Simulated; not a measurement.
# Nb2B3: one candidate of a structure search, part 2 of 4

Aim: relax a trial structure of Nb2B3 and see where it ends.

DFT PBE, scalar-relativistic, plane waves, PAW. Earlier steps stand in the parts before.

## Step 3: Coarse relaxation

input.yaml

```yaml
crystal:
  lattice:
    - [2.70063278, -3.04743816, 0.0]
    - [2.70063278, 3.04743816, 0.0]
    - [0.0, 0.0, 3.38134747]
  atoms:
    - { symbol: Nb, position: [0.0, 0.5, 0.0] }
    - { symbol: Nb, position: [0.5, 0.0, 0.0] }
    - { symbol: B, position: [0.1486171, 0.1486171, 0.0] }
    - { symbol: B, position: [0.8513829, 0.8513829, 0.0] }
    - { symbol: B, position: [0.5, 0.5, 0.5] }
basis:
  ecutwfc: 420
kpoints:
  mp_grid: { grid: [4, 4, 6] }
hamiltonian:
  xc: pbe
scf:
  occupations: { method: gaussian, width: 0.1 }
  lower_state_search: "off"
output:
  forces: true
  stress: true
  eigenvalues: true
relax:
  adjacent_minimum: "off"
  f_tol: 0.04
  max_steps: 70
  cell: { stress_tol: 0.4 }
```

Command:

```bash
$ dft run input.yaml --threads 1 --pin off --max-ram 2560MiB --backend cpu --events-out ev --progress --plain --runs-dir out
```

Log:

```text
Warning: RAYON_NUM_THREADS=1 ignored (pool sized by the plan → 1); use --threads N
Engine: dft, x86_64-unknown-linux-gnu
Pseudopotentials: kind: paw
Pseudopotential: Nb, paw, valence charge 13, recommended cutoff 420 eV (normal), Nb.paw
Pseudopotential: B, paw, valence charge 3, recommended cutoff 420 eV (normal), B.paw
Functional definition: PBE
  parameter kappa = 0.804
  parameter beta = 0.06672455060314922
  exchange = pbe_x(kappa = kappa, mu = beta*pi^2/3)
  correlation = pbe_c(beta = beta)
Crystal: 5 atoms, lattice volume = 55.657 Å³
Basis set: ecut = 420 eV, 1093 PW (Γ), exchange–correlation on 60×60×48 points (8 copies of the dense FFT grid, shifted against one another)
Bands: 23, of which v1, the nominal top of the filled ones, is band 18 counted from 1 (17 counted from 0)
Symmetry: 8 space group operations
Space group: Cmmm (ITA 65), of the structure as read, at distance tolerance 3.8e-5 Å
k-points: 28 of 96
Non-local potential: Nb, projectors of the file, l = 0: 3, l = 1: 2, l = 2: 2, l = 3: 1
Non-local potential: B, projectors of the file, l = 0: 2, l = 1: 2, l = 2: 1
PAW form: soft (Blöchl's): semilocal exchange-correlation on the pseudo side does not see the compensation charge
PAW one-centre angular grid: Nb, 590 points (default); XC on 64 Gauss nodes
PAW one-centre angular grid: B, 110 points (default); XC on 64 Gauss nodes
Initial density: superposition of atomic densities (neutral atoms: chi_scale 0, normalization atom), corrected by the library's trained network
Initial wavefunctions: pseudopotential atomic-orbital guess
Functional: x = pbe(κ = 0.804, μ = 0.2195149727645171), c = pbe(β = 0.06672455060314922)
SCF iter   1: F=—  HF=-9554.974934 eV  |F-HF|=—  |Δ(HF+E_count)|=         —  Δρ=1.61e-2  dr2=9.94e-2  ethr=1.77e-3  ⟨swp⟩=5.8  Hψ=2889  notcnv=0
preconditioner: auto → Kerker (q_TF=auto, 2.525 Å⁻¹)  [metal: Δε(μ)=0.038 eV  Ē_g=6.947 eV  σ=0.100 eV  W_gap=0.21  n_scr=18 (ndim 8)  ℏωp=21.7 eV  f_vac=0.000  D(μ)=3.68/eV (n_scr^D=34)]
SCF iter   2: F=—  HF=-9554.964733 eV  |F-HF|=—  |Δ(HF+E_count)|=   1.02e-2  Δρ=9.01e-3  dr2=3.00e-2  ethr=2.84e-4  ⟨swp⟩=1.0  Hψ=868  notcnv=0
SCF iter   3: F=—  HF=-9554.961842 eV  |F-HF|=—  |Δ(HF+E_count)|=   2.89e-3  Δρ=1.07e-3  dr2=5.33e-4  ethr=8.56e-5  ⟨swp⟩=2.1  Hψ=850  notcnv=0
SCF iter   4: F=—  HF=-9554.961895 eV  |F-HF|=—  |Δ(HF+E_count)|=   5.24e-5  Δρ=2.16e-4  dr2=2.57e-5  ethr=1.52e-6  ⟨swp⟩=2.2  Hψ=921  notcnv=0
SCF iter   5: F=—  HF=-9554.961891 eV  |F-HF|=—  |Δ(HF+E_count)|=   3.58e-6  Δρ=6.43e-5  dr2=2.31e-6  ethr=7.33e-8  ⟨swp⟩=2.2  Hψ=930  notcnv=0
SCF iter   6: F=—  HF=-9554.961891 eV  |F-HF|=—  |Δ(HF+E_count)|=   2.00e-7  Δρ=1.31e-5  dr2=1.10e-7  ethr=6.61e-9  ⟨swp⟩=2.3  Hψ=907  notcnv=0
SCF iter   7: F=-9554.961891 eV  HF=-9554.961891 eV  |F-HF|=1.50e-9  |Δ(HF+E_count)|=   4.52e-8  Δρ=3.34e-6  dr2=8.94e-9  ethr=2.86e-10  ⟨swp⟩=8.6  Hψ=2709  notcnv=0
SCF 1 converged in 7 iterations: F = -9554.961891 eV  dr2 = 8.94e-9
relax step   1: F+E_penalty+E_count = -9554.96189138 eV  Δ(F+E_penalty+E_count) = +0.000e0 eV  max|allowed force component| = 9.565e0 eV/Å  Δτ_max = 0.0000 Å  P = +85.966 GPa  Ω = 55.657 Å³  (7 SCF iters, dr2 threshold 1.00e-7 eV, accepted)
Crystal: 5 atoms, lattice volume = 58.947 Å³
Basis set: ecut = 420 eV, 1121 PW (Γ), exchange–correlation on 60×60×48 points (8 copies of the dense FFT grid, shifted against one another)
Initial density: handed on by an earlier stage of this run
Initial wavefunctions: those handed on with the density
iter 1 solved again at ethr=1.07e-3 eV; its pass at ethr=3.10e-3 eV (dr2=3.75e-1 eV) is discarded
SCF iter   1: F=—  HF=-9559.216033 eV  |F-HF|=—  |Δ(HF+E_count)|=         —  Δρ=2.27e-2  dr2=3.75e-1  ethr=1.07e-3  ⟨swp⟩=1.0  Hψ=4109  notcnv=0
preconditioner: auto → Kerker (q_TF=auto, 2.501 Å⁻¹)  [metal: Δε(μ)=0.018 eV  Ē_g=6.495 eV  σ=0.100 eV  W_gap=0.10  n_scr=18 (ndim 8)  ℏωp=21.1 eV  f_vac=0.000  D(μ)=3.08/eV (n_scr^D=30)]
SCF iter   2: F=—  HF=-9559.128777 eV  |F-HF|=—  |Δ(HF+E_count)|=   8.73e-2  Δρ=1.24e-2  dr2=1.16e-1  ethr=1.07e-3  ⟨swp⟩=2.0  Hψ=729  notcnv=0
SCF iter   3: F=—  HF=-9559.090781 eV  |F-HF|=—  |Δ(HF+E_count)|=   3.80e-2  Δρ=1.77e-3  dr2=1.84e-3  ethr=3.32e-4  ⟨swp⟩=2.1  Hψ=1068  notcnv=0  defer=6
SCF iter   4: F=—  HF=-9559.090669 eV  |F-HF|=—  |Δ(HF+E_count)|=   1.12e-4  Δρ=4.88e-4  dr2=2.66e-4  ethr=5.27e-6  ⟨swp⟩=2.6  Hψ=1211  notcnv=0  defer=6
SCF iter   5: F=—  HF=-9559.090637 eV  |F-HF|=—  |Δ(HF+E_count)|=   3.14e-5  Δρ=1.54e-4  dr2=2.37e-5  ethr=7.60e-7  ⟨swp⟩=2.1  Hψ=840  notcnv=0  defer=6
SCF iter   6: F=—  HF=-9559.090642 eV  |F-HF|=—  |Δ(HF+E_count)|=   4.31e-6  Δρ=3.74e-5  dr2=1.22e-6  ethr=6.77e-8  ⟨swp⟩=2.0  Hψ=880  notcnv=0  defer=6
SCF iter   7: F=-9559.090642 eV  HF=-9559.090642 eV  |F-HF|=6.44e-9  |Δ(HF+E_count)|=   3.38e-7  Δρ=8.25e-6  dr2=4.70e-8  ethr=1.43e-9  ⟨swp⟩=7.8  Hψ=2757  notcnv=0
SCF 2 converged in 7 iterations: F = -9559.090642 eV  dr2 = 4.70e-8
relax step   2: F+E_penalty+E_count = -9559.09064213 eV  Δ(F+E_penalty+E_count) = -4.129e0 eV  max|allowed force component| = 6.121e0 eV/Å  Δτ_max = 0.0429 Å  P = +57.395 GPa  Ω = 58.947 Å³  energy of the carried Pulay correction = -3.275e-3 eV  (7 SCF iters, dr2 threshold 5.00e-7 eV, accepted)
Crystal: 5 atoms, lattice volume = 61.807 Å³
Basis set: ecut = 420 eV, 1221 PW (Γ), exchange–correlation on 60×60×48 points (8 copies of the dense FFT grid, shifted against one another)
iter 1 solved again at ethr=5.25e-4 eV; its pass at ethr=3.10e-3 eV (dr2=1.84e-1 eV) is discarded
SCF iter   1: F=—  HF=-9561.886899 eV  |F-HF|=—  |Δ(HF+E_count)|=         —  Δρ=1.70e-2  dr2=1.84e-1  ethr=5.25e-4  ⟨swp⟩=1.0  Hψ=4176  notcnv=0
preconditioner: auto → Kerker (q_TF=auto, 2.482 Å⁻¹)  [metal: Δε(μ)=0.044 eV  Ē_g=6.214 eV  σ=0.100 eV  W_gap=0.24  n_scr=18 (ndim 8)  ℏωp=20.6 eV  f_vac=0.000  D(μ)=3.01/eV (n_scr^D=30)]
SCF iter   2: F=—  HF=-9561.845184 eV  |F-HF|=—  |Δ(HF+E_count)|=   4.17e-2  Δρ=9.14e-3  dr2=5.34e-2  ethr=5.25e-4  ⟨swp⟩=1.2  Hψ=651  notcnv=0
SCF iter   3: F=—  HF=-9561.827524 eV  |F-HF|=—  |Δ(HF+E_count)|=   1.77e-2  Δρ=1.13e-3  dr2=1.19e-3  ethr=1.53e-4  ⟨swp⟩=2.1  Hψ=931  notcnv=0
SCF iter   4: F=—  HF=-9561.827351 eV  |F-HF|=—  |Δ(HF+E_count)|=   1.72e-4  Δρ=3.77e-4  dr2=1.50e-4  ethr=3.40e-6  ⟨swp⟩=2.7  Hψ=1175  notcnv=0
SCF iter   5: F=—  HF=-9561.827354 eV  |F-HF|=—  |Δ(HF+E_count)|=   2.23e-6  Δρ=9.48e-5  dr2=9.30e-6  ethr=4.28e-7  ⟨swp⟩=2.0  Hψ=873  notcnv=0
SCF iter   6: F=-9561.827355 eV  HF=-9561.827355 eV  |F-HF|=5.16e-8  |Δ(HF+E_count)|=   1.77e-6  Δρ=2.38e-5  dr2=4.90e-7  ethr=1.43e-9  ⟨swp⟩=5.8  Hψ=3219  notcnv=0
SCF 3 converged in 6 iterations: F = -9561.827355 eV  dr2 = 4.90e-7
relax step   3: F+E_penalty+E_count = -9561.82735535 eV  Δ(F+E_penalty+E_count) = -2.737e0 eV  max|allowed force component| = 1.289e0 eV/Å  Δτ_max = 0.0521 Å  P = +38.660 GPa  Ω = 61.807 Å³  energy of the carried Pulay correction = -5.972e-3 eV  (6 SCF iters, dr2 threshold 5.00e-7 eV, accepted)
[... from here on, the SCF cycles and remarks between the steps are left out ...]
relax step   4: F+E_penalty+E_count = -9563.59849189 eV  Δ(F+E_penalty+E_count) = -1.771e0 eV  max|allowed force component| = 1.197e0 eV/Å  Δτ_max = 0.0024 Å  P = +21.152 GPa  Ω = 64.342 Å³  energy of the carried Pulay correction = -8.257e-3 eV  (6 SCF iters, dr2 threshold 5.00e-7 eV, accepted)
relax step   5: F+E_penalty+E_count = -9564.61813541 eV  Δ(F+E_penalty+E_count) = -1.020e0 eV  max|allowed force component| = 2.875e-1 eV/Å  Δτ_max = 0.0018 Å  P = +11.013 GPa  Ω = 65.817 Å³  energy of the carried Pulay correction = -9.542e-3 eV  (6 SCF iters, dr2 threshold 5.00e-7 eV, accepted)
relax step   6: F+E_penalty+E_count = -9565.43065540 eV  Δ(F+E_penalty+E_count) = -8.125e-1 eV  max|allowed force component| = 3.627e-1 eV/Å  Δτ_max = 0.0229 Å  P = +3.921 GPa  Ω = 65.473 Å³  energy of the carried Pulay correction = -9.246e-3 eV  (6 SCF iters, dr2 threshold 5.00e-7 eV, accepted)
relax step   7: F+E_penalty+E_count = -9566.08592962 eV  Δ(F+E_penalty+E_count) = -6.553e-1 eV  max|allowed force component| = 6.779e-1 eV/Å  Δτ_max = 0.0346 Å  P = +1.909 GPa  Ω = 63.132 Å³  energy of the carried Pulay correction = -7.179e-3 eV  (6 SCF iters, dr2 threshold 5.00e-7 eV, accepted)
relax step   8: F+E_penalty+E_count = -9566.54721785 eV  Δ(F+E_penalty+E_count) = -4.613e-1 eV  max|allowed force component| = 5.437e-1 eV/Å  Δτ_max = 0.0645 Å  P = -0.363 GPa  Ω = 61.334 Å³  energy of the carried Pulay correction = -5.535e-3 eV  (6 SCF iters, dr2 threshold 5.00e-7 eV, accepted)
relax step   9: F+E_penalty+E_count = -9566.70685872 eV  Δ(F+E_penalty+E_count) = -1.596e-1 eV  max|allowed force component| = 1.400e-1 eV/Å  Δτ_max = 0.0932 Å  P = +2.985 GPa  Ω = 57.810 Å³  energy of the carried Pulay correction = -2.164e-3 eV  (7 SCF iters, dr2 threshold 5.00e-7 eV, accepted)
relax step  10: F+E_penalty+E_count = -9566.85179701 eV  Δ(F+E_penalty+E_count) = -1.449e-1 eV  max|allowed force component| = 1.740e-1 eV/Å  Δτ_max = 0.0284 Å  P = +0.084 GPa  Ω = 58.504 Å³  energy of the carried Pulay correction = -2.844e-3 eV  (6 SCF iters, dr2 threshold 5.00e-7 eV, accepted)
relax step  11: F+E_penalty+E_count = -9566.85836520 eV  Δ(F+E_penalty+E_count) = -6.568e-3 eV  max|allowed force component| = 9.839e-2 eV/Å  Δτ_max = 0.0010 Å  P = +0.124 GPa  Ω = 59.171 Å³  energy of the carried Pulay correction = -3.491e-3 eV  (6 SCF iters, dr2 threshold 5.00e-7 eV, accepted)
relax step  12: F+E_penalty+E_count = -9566.86766016 eV  Δ(F+E_penalty+E_count) = -9.295e-3 eV  max|allowed force component| = 3.037e-3 eV/Å  Δτ_max = 0.0051 Å  P = -0.125 GPa  Ω = 58.867 Å³  energy of the carried Pulay correction = -3.197e-3 eV  (6 SCF iters, dr2 threshold 5.00e-7 eV, accepted)
relax step  13: F+E_penalty+E_count = -9566.86822084 eV  Δ(F+E_penalty+E_count) = -5.607e-4 eV  max|allowed force component| = 1.063e-2 eV/Å  Δτ_max = 0.0037 Å  P = +0.014 GPa  Ω = 58.895 Å³  energy of the carried Pulay correction = -3.224e-3 eV  (6 SCF iters, dr2 threshold 5.00e-7 eV, accepted)
relax step  14: F+E_penalty+E_count = -9567.26949338 eV  Δ(F+E_penalty+E_count) = -4.013e-1 eV  max|allowed force component| = 3.122e-2 eV/Å  Δτ_max = 0.0000 Å  P = +5.623 GPa  Ω = 58.895 Å³  stress off target by 1.54e1 GPa  SCF on the basis re-selected at this cell (its energy is not comparable with the rows above)  (6 SCF iters)
relax step  15: F+E_penalty+E_count = -9567.35353110 eV  Δ(F+E_penalty+E_count) = -8.404e-2 eV  max|allowed force component| = 1.724e-2 eV/Å  Δτ_max = 0.0168 Å  P = +0.230 GPa  Ω = 60.415 Å³  energy of the carried Pulay correction = -1.306e-3 eV  (6 SCF iters, dr2 threshold 5.00e-7 eV, accepted)
relax step  16: F+E_penalty+E_count = -9567.32200141 eV  Δ(F+E_penalty+E_count) = +3.153e-2 eV  max|allowed force component| = 5.545e-2 eV/Å  Δτ_max = 0.0371 Å  P = -2.970 GPa  Ω = 61.335 Å³  energy of the carried Pulay correction = -2.179e-3 eV  (6 SCF iters, dr2 threshold 5.00e-7 eV, rejected (line search))
relax step  17: F+E_penalty+E_count = -9567.36526980 eV  Δ(F+E_penalty+E_count) = -1.174e-2 eV  max|allowed force component| = 1.096e-1 eV/Å  Δτ_max = 0.0171 Å  P = -0.333 GPa  Ω = 60.536 Å³  energy of the carried Pulay correction = -1.400e-3 eV  (7 SCF iters, accepted)
relax step  18: F+E_penalty+E_count = -9567.36316861 eV  Δ(F+E_penalty+E_count) = +2.101e-3 eV  max|allowed force component| = 6.749e-2 eV/Å  Δτ_max = 0.0278 Å  P = -0.683 GPa  Ω = 60.756 Å³  energy of the carried Pulay correction = -1.553e-3 eV  (6 SCF iters, dr2 threshold 5.00e-7 eV, rejected (line search))
relax step  19: F+E_penalty+E_count = -9567.37070740 eV  Δ(F+E_penalty+E_count) = -5.438e-3 eV  max|allowed force component| = 5.799e-2 eV/Å  Δτ_max = 0.0163 Å  P = -0.192 GPa  Ω = 60.554 Å³  energy of the carried Pulay correction = -1.391e-3 eV  (6 SCF iters, accepted)
relax step  20: F+E_penalty+E_count = -9567.37166679 eV  Δ(F+E_penalty+E_count) = -9.594e-4 eV  max|allowed force component| = 3.353e-2 eV/Å  Δτ_max = 0.0132 Å  P = -0.054 GPa  Ω = 60.592 Å³  energy of the carried Pulay correction = -1.409e-3 eV  (6 SCF iters, dr2 threshold 5.00e-7 eV, accepted)
iter 1 solved again at ethr=1.12e-8 eV; its pass at ethr=3.10e-3 eV (dr2=3.93e-6 eV) is discarded
SCF iter   1: F=—  HF=-9567.373423 eV  |F-HF|=—  |Δ(HF+E_count)|=         —  Δρ=1.23e-4  dr2=1.31e-6  ethr=1.12e-8  ⟨swp⟩=3.6  Hψ=4779  notcnv=0
preconditioner: auto → Kerker (q_TF=auto, 2.490 Å⁻¹)  [metal: Δε(μ)=0.030 eV  Ē_g=5.964 eV  σ=0.100 eV  W_gap=0.17  n_scr=12 (ndim 8)  ℏωp=20.8 eV  f_vac=0.000  D(μ)=5.52/eV (n_scr^D=68)]
SCF iter   2: F=—  HF=-9567.373430 eV  |F-HF|=—  |Δ(HF+E_count)|=   6.23e-6  Δρ=6.49e-5  dr2=2.86e-7  ethr=3.74e-9  ⟨swp⟩=2.0  Hψ=886  notcnv=0
SCF iter   3: F=—  HF=-9567.373432 eV  |F-HF|=—  |Δ(HF+E_count)|=   2.12e-6  Δρ=6.49e-6  dr2=4.72e-9  ethr=8.18e-10  ⟨swp⟩=2.1  Hψ=937  notcnv=0
iter 4 did not close the SCF: its close was put off for the readings that it lacked (scf_convergence_deferred on its scf_iter line)
SCF iter   4: F=-9567.373432 eV  HF=-9567.373432 eV  |F-HF|=2.73e-11  |Δ(HF+E_count)|=   1.54e-8  Δρ=4.12e-7  dr2=4.82e-11  ethr=1.35e-11  ⟨swp⟩=2.0  Hψ=906  notcnv=0
iter 5 did not close the SCF: its close was put off for the readings that it lacked (scf_convergence_deferred on its scf_iter line)
SCF iter   5: F=-9567.373432 eV  HF=-9567.373432 eV  |F-HF|=0.00e0  |Δ(HF+E_count)|=  4.18e-11  Δρ=7.04e-8  dr2=2.41e-12  ethr=1.00e-12  ⟨swp⟩=1.0  Hψ=644  notcnv=0
iter 6 did not close the SCF: its close was put off for the readings that it lacked (scf_convergence_deferred on its scf_iter line)
SCF iter   6: F=-9567.373432 eV  HF=-9567.373432 eV  |F-HF|=1.82e-12  |Δ(HF+E_count)|=    0.00e0  Δρ=1.31e-8  dr2=1.21e-13  ethr=1.00e-12  ⟨swp⟩=1.0  Hψ=644  notcnv=0
iter 7 did not close the SCF: its close was put off for the readings that it lacked (scf_convergence_deferred on its scf_iter line)
SCF iter   7: F=-9567.373432 eV  HF=-9567.373432 eV  |F-HF|=7.28e-12  |Δ(HF+E_count)|=  3.64e-12  Δρ=2.82e-9  dr2=7.50e-15  ethr=1.00e-12  ⟨swp⟩=1.0  Hψ=644  notcnv=0
SCF iter   8: F=-9567.373432 eV  HF=-9567.373432 eV  |F-HF|=0.00e0  |Δ(HF+E_count)|=  5.46e-12  Δρ=8.75e-10  dr2=7.64e-16  ethr=1.00e-12  ⟨swp⟩=1.0  Hψ=1400  notcnv=0
SCF 21 converged in 8 iterations: F = -9567.373432 eV  dr2 = 7.64e-16
relax step  21: F+E_penalty+E_count = -9567.37343166 eV  Δ(F+E_penalty+E_count) = -1.765e-3 eV  max|allowed force component| = 3.302e-2 eV/Å  Δτ_max = 0.0000 Å  P = -0.062 GPa  Ω = 60.592 Å³  stress off target by 1.94e-1 GPa  SCF on the basis re-selected at this cell (its energy is not comparable with the rows above)  (8 SCF iters)
basis re-selected at this cell: Δ(F+E_penalty+E_count) = -1.765e-3 eV, ΔP = -0.008 GPa vs the last step (what re-selecting the basis moved, of the pressure what is left beyond the Pulay correction that the steps carried, after the strain that the cell walked since its last selection, with what the two solves' SCF thresholds leave and, on support functions, any second-order correction that the steps lacked; it is no measure of the basis error at this ecutwfc). This SCF's stress stands 1.94e-1 GPa from its target on what of the cell is left free (relax.cell.stress_tol is 4.00e-1 GPa) and its largest allowed force component is 3.30e-2 eV/Å (relax.f_tol is 4.00e-2 eV/Å): within both
SCF converged after 8 iterations
Free energy (F): -9567.373432 eV
Harris-Foulkes:  -9567.373432 eV  (|F-HF|=0.00e0)
Internal energy: -9567.345818 eV  (E = F + TS)
E sigma→0 (E₀):  -9567.359625 eV
Entropy (-TS):   -0.027614 eV (-5.523 meV/atom)
Fermi energy:    14.302209 eV
--- Per-component energies (eV) ---
  E_band       = -164.531987
  E_kinetic    = 928.181063
  E_local      = -1908.523998  (includes V_loc(G=0)·N_el)
  E_nonlocal   = 279.376001
  E_hartree    = 649.082260
  E_xc         = -444.698522
  E_vxc        = -536.931612  (∫ρ·V_xc dr)
  E_paw        = -6383.545489  (= ΣΔE_a)
  E_vpaw       = -224.797971  (= ΣTr[D̂ρ^β])
  E_aug_tail   = 0.000010  (compensation charges beyond the density's cutoff)
  E_ewald      = -2687.217143
  E_smearing   = -0.027614  (= −TS)
  E_closure    = 0.000000  (closes the sum)
  Σ components = -9567.373432   (vs F -9567.373432, Δ=0.00e0)
--- Forces (eV/Å), atoms counted from 1 ---
  atom   1  Nb     0.00000000     0.00000000     0.00000000
  atom   2  Nb     0.00000000    -0.00000000     0.00000000
  atom   3  B     -0.03301519     0.00000000    -0.00000000
  atom   4  B      0.03301519    -0.00000000     0.00000000
  atom   5  B      0.00000000     0.00000000     0.00000000
  max |Σ_I F_I| component: 0.00e0 eV/Å
--- Stress (GPa, compression-positive) ---
        0.092450       0.000000      -0.000000
        0.000000      -0.084517      -0.000000
       -0.000000      -0.000000      -0.194463
  P = ⅓ Tr σ = -0.0622 GPa (-0.622 kbar)
--- Band table (eV; the first three rows and the last of 28) ---
  k-point 0: bands = ["-40.6119", "-40.1235", "-18.1141", "-16.7648", "-16.3521", "-15.9844", "-15.6513", "-15.1962", "2.4768", "6.5902", "8.1420", "10.3703", "11.0187", "11.1083", "11.9861", "12.8641", "14.5410", "14.6759", "14.8773", "15.6476", "16.6930", "16.8755", "18.4327"]
  k-point 1: bands = ["-40.5731", "-40.0873", "-18.0683", "-16.7243", "-16.3207", "-16.3171", "-15.9515", "-15.1717", "2.9312", "6.9320", "8.4637", "10.7668", "11.0052", "11.5548", "12.2379", "12.4572", "14.0453", "14.1980", "14.8694", "15.4238", "15.6302", "16.8147", "18.5385"]
  k-point 2: bands = ["-40.4946", "-40.0138", "-17.9752", "-16.9540", "-16.6423", "-16.5219", "-16.2461", "-15.1224", "4.2188", "7.7625", "9.3203", "9.6047", "10.0546", "11.2540", "11.3049", "12.7544", "13.6256", "14.5063", "15.1697", "15.8516", "16.1282", "17.7298", "17.7564"]
  k-point 27: bands = ["-40.4547", "-39.9765", "-17.9298", "-17.2509", "-16.7960", "-16.6104", "-16.2078", "-15.0974", "6.4313", "6.9598", "9.4557", "9.8991", "10.3273", "10.3578", "11.1848", "11.5522", "12.4884", "13.4104", "13.7975", "15.2093", "16.4804", "17.6585", "18.0140"]
--- Relaxed structure (19 steps of the walk, 17 accepted, 2 SCFs on fresh bases) ---
  F+E_penalty+E_count = -9567.37343166 eV   max|allowed force component| = 3.302e-2 eV/Å   (the final SCF, on the basis selected at the relaxed cell)
  cell:  # Å, volume = 60.5919 Å³
    - [2.4725872297314337, -4.428999841606421, 3.9919816406604204e-17]
    - [2.4725872297314337, 4.428999841606421, 3.991981640660423e-17]
    - [4.9981904688772867e-17, 1.174767223971462e-32, 2.7664796574203754]
  atoms:
    - { symbol: Nb, position: [-5.551115123125783e-17, 0.5, 0.0] }
    - { symbol: Nb, position: [0.5, -5.551115123125783e-17, -1.5407439555097887e-33] }
    - { symbol: B, position: [0.1880534359257475, 0.1880534359257475, -3.4968944228969715e-18] }
    - { symbol: B, position: [0.8119465640742527, 0.8119465640742527, 3.4968944228969684e-18] }
    - { symbol: B, position: [0.5, 0.5, 0.49999999999999994] }
```

It took 44 s on 1 thread of AMD EPYC 7R43 (Zen 3), shared host; peak memory 0.4 GiB.

Step by step:

| step | E - E(step 1) (eV/cell) | largest force component (eV/Å) | pressure (GPa) | volume (Å³) |
| --- | --- | --- | --- | --- |
| 1 | 0.0000 | 9.5648 | 85.97 | 55.66 |
| 2 | -4.1288 | 6.1212 | 57.39 | 58.95 |
| 3 | -6.8655 | 1.2892 | 38.66 | 61.81 |
| 4 | -8.6366 | 1.1975 | 21.15 | 64.34 |
| 5 | -9.6562 | 0.2875 | 11.01 | 65.82 |
| 6 | -10.4688 | 0.3627 | 3.92 | 65.47 |
| 7 | -11.1240 | 0.6779 | 1.91 | 63.13 |
| 8 | -11.5853 | 0.5437 | -0.36 | 61.33 |
| 9 | -11.7450 | 0.1400 | 2.99 | 57.81 |
| 10 | -11.8899 | 0.1740 | 0.08 | 58.50 |
| 11 | -11.8965 | 0.0984 | 0.12 | 59.17 |
| 12 | -11.9058 | 0.0030 | -0.12 | 58.87 |
| 13 | -11.9063 | 0.0106 | 0.01 | 58.90 |
| 14 | -12.3076 | 0.0312 | 5.62 | 58.90 |
| 15 | -12.3916 | 0.0172 | 0.23 | 60.42 |
| 16 | -12.3601 | 0.0555 | -2.97 | 61.34 |
| 17 | -12.4034 | 0.1096 | -0.33 | 60.54 |
| 18 | -12.4013 | 0.0675 | -0.68 | 60.76 |
| 19 | -12.4088 | 0.0580 | -0.19 | 60.55 |
| 20 | -12.4098 | 0.0335 | -0.05 | 60.59 |
| 21 | -12.4115 | 0.0330 | -0.06 | 60.59 |

Step 1 is the start. Steps 14, 21 each repeat the geometry before them on a plane-wave basis chosen anew, so the energy can jump there without any move. Steps 16, 18 were tried and not accepted.

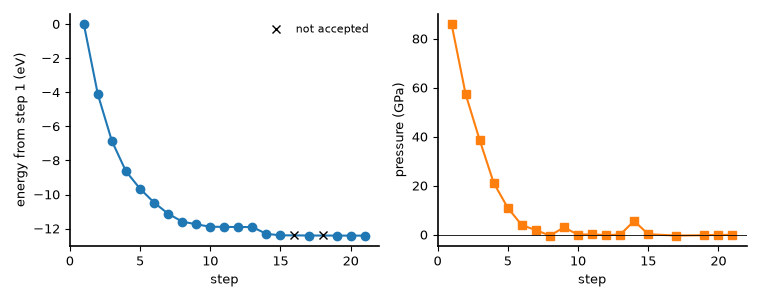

Energy and pressure along the relaxation.

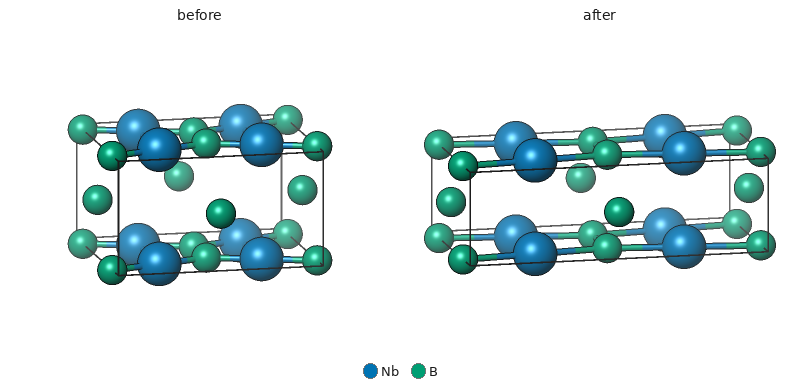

The structure before (left) and after (right) the relaxation, drawn at the same scale.

Lengths and angles in the start's conventional setting:

|  | before | after | change |
| --- | --- | --- | --- |
| a (Å) | 5.401 | 4.945 | -8.4 % |
| b (Å) | 6.095 | 8.858 | +45.3 % |
| c (Å) | 3.381 | 2.766 | -18.2 % |
| volume (Å³/atom) | 11.13 | 12.12 | +8.9 % |
| shortest distance (Å) | 1.605 | 1.860 | +15.9 % |
| space group (0.01 Å) | Cmmm | Cmmm | same |

Forces and stress were held to the start's 8 operations: a distortion of lower symmetry was not tested.

[end of part 2 of 4]
